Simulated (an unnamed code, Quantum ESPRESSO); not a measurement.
# H-GeGe-H chair, 1 layer: the gap on the mesh at a withheld member of a series

Method. Quantum ESPRESSO 7.5, PBE, SG15 norm-conserving. Cell and atoms are relaxed under PBE (GBRV files) and held. Screened hybrids with norm-conserving files, screening 0.106 per bohr, fixed occupations, a 9×9×1 mesh with exchange on 3×3×1 q points. Levels count from the potential in the middle of the vacuum. The series steps the share of short-range exact exchange (0.25 is HSE06, 0 is PBE).

| share of short-range exact exchange | gap on the mesh (eV) |
| --- | --- |
| 0 | 1.046 |
| 0.1 | 1.385 |
| 0.15 | 1.562 |
| 0.25 | 1.929 |
| 0.3 | 2.119 |
| 0.4 | 2.511 |

One more run was made and is withheld. What is the gap on the mesh at 0.2?

By hand: The rows at 0.15 and 0.25 give a slope of (1.929 − (1.562))/(0.25 − (0.15)) = 3.67, so a straight line gives 1.746 eV. A parabola through these and the row at 0.1 gives 1.743 eV.

What the calculation gave: 1.743 eV. The line misses by +0.002 and the parabola by 0.000 eV. Both misses are under 5 % of the step from the nearer row.

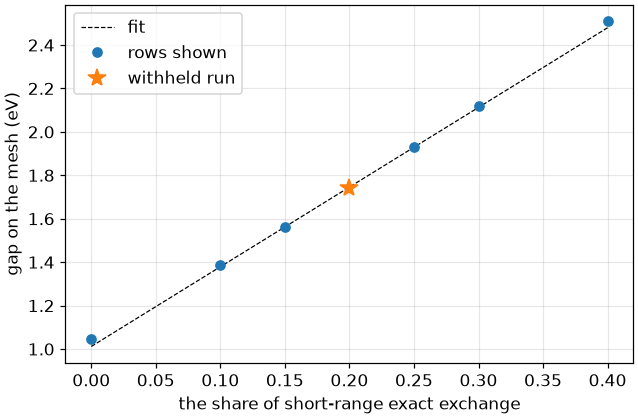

The rows shown, the fit and the withheld run.

Caveats: Gaps are those of the mesh; no spin-orbit coupling; the q mesh was not tested; the geometry stays that of PBE.

Wall times in the study that this comes from, which may hold more runs than are used here (GeH, 4 atoms), all on 4 MPI ranks of Arm Neoverse V1, shared host:

| program | run | level | k-mesh | cutoff | runs | wall time |
| --- | --- | --- | --- | --- | --- | --- |
| Quantum ESPRESSO's pw.x | SCF | PBE | 9×9×1 | 60 Ry | 1 | 17 s |
| Quantum ESPRESSO's pp.x | post-processing | PBE | – | – | 1 | 0.8 s |
| Quantum ESPRESSO's pw.x | SCF | screened hybrid | 9×9×1 | 60 Ry | 5 | 1.7 to 3 min each |
| Quantum ESPRESSO's pp.x | post-processing | screened hybrid | – | – | 5 | 0.8 to 0.83 s each |
| Quantum ESPRESSO's pw.x | SCF | HSE06 | 9×9×1 | 60 Ry | 1 | 2.5 min |
| Quantum ESPRESSO's pp.x | post-processing | HSE06 | – | – | 1 | 0.82 s |

Each time is that of one step. Some steps read the files of earlier runs, which need not all be listed here.
